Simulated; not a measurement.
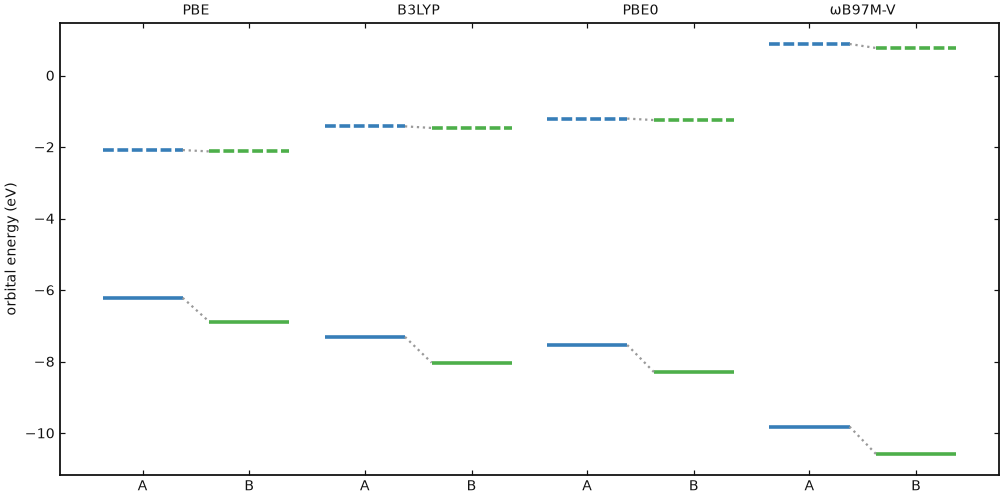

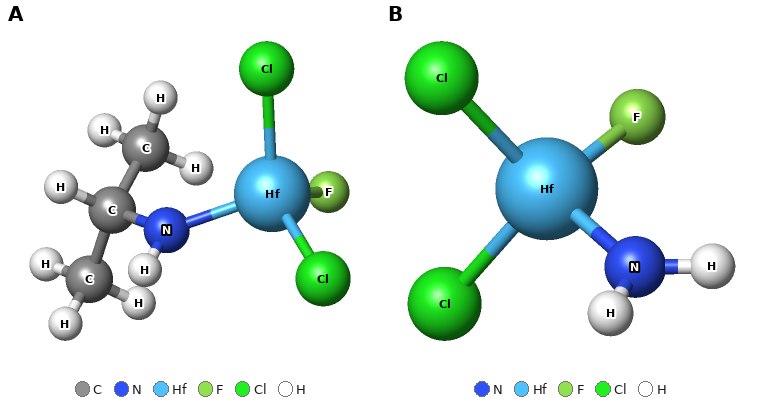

One change: A, C₃H₈Cl₂FHfN (SMILES CC(C)[NH][Hf]([F])([Cl])[Cl]), becomes B, HfNH₂Cl₂F (SMILES [NH2][Hf]([F])([Cl])[Cl]). C₃H₇ on N is replaced by H. HOMO (solid) and LUMO (dashed) computed in def2-TZVPP at PBE0-D4/def2-TZVP geometries, both minima by their frequencies, gas phase. Empty levels above zero depend strongly on the basis.

> What does the change do to HOMO and LUMO?

PBE: the HOMO falls by 0.67 eV, the LUMO falls by 0.04 eV, and the separation goes from 4.13 to 4.76 eV. B3LYP: the HOMO falls by 0.72 eV, the LUMO falls by 0.04 eV, and the separation goes from 5.89 to 6.56 eV. PBE0: the HOMO falls by 0.76 eV, the LUMO falls by 0.04 eV, and the separation goes from 6.33 to 7.05 eV. ωB97M-V: the HOMO falls by 0.77 eV, the LUMO falls by 0.11 eV, and the separation goes from 10.70 to 11.36 eV.

> Do the functionals agree on the effect?

They agree on the direction for both levels; the HOMO shift lies between −0.77 and −0.67 eV and the LUMO shift between −0.11 and −0.04 eV, while the separations themselves differ by up to 6.6 eV between functionals.

Note: core potentials past krypton; spin-orbit coupling is left out, and with Hf it can shift these values; one conformer of each flexible molecule.
